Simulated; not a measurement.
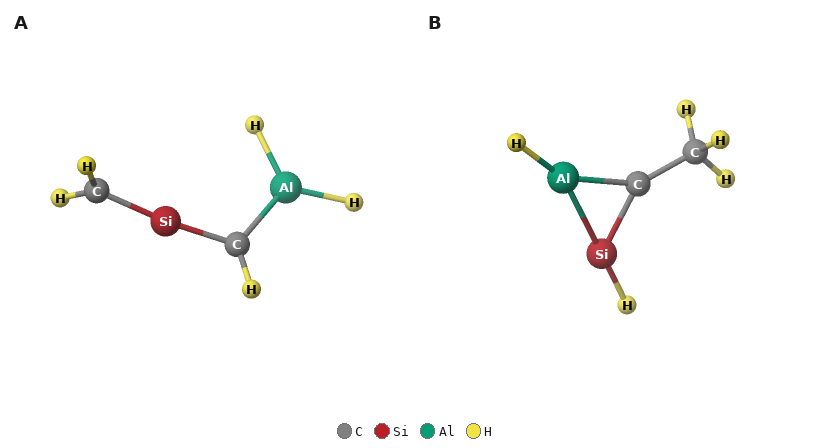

2 stationary structures of one formula. Geometries: PBE0-D4/def2-TZVP. Electronic energies: PBE0-D4/def2-TZVP, without zero-point energy. No frequency run is at hand to confirm each as a minimum. Each is one conformer, not always the lowest.

Which is lowest in energy, and by how much?

Answer. B is lowest; A lies 98.9 kJ/mol above it.

Give E(B) − E(A) in kJ/mol at these levels too: PBE0-D4/def2-TZVPP; r2SCAN-D4/def2-TZVPP; RHF-CCSD(T) (frozen core)/def2-TZVPP; B3LYP-D4/def2-TZVPP; PBE-D4/def2-TZVPP; PBE0-D4/def2-TZVP; ωB97M-V/def2-TZVPP.

| level | E(B) − E(A) (kJ/mol) |
| --- | --- |
| PBE0-D4/def2-TZVPP | −98.2 |
| r2SCAN-D4/def2-TZVPP | −88.2 |
| RHF-CCSD(T) (frozen core)/def2-TZVPP | −82.7 |
| B3LYP-D4/def2-TZVPP | −75.0 |
| PBE-D4/def2-TZVPP | −93.9 |
| PBE0-D4/def2-TZVP | −98.9 |
| ωB97M-V/def2-TZVPP | −75.4 |

Run times: 14 timed runs behind this (inputs of 9 atoms) took 2.8 to 76 s of wall time each (median 6.8 s), on 2 threads of Arm Neoverse V1 or Arm Neoverse V2. The hosts were shared, and the program was a development build.
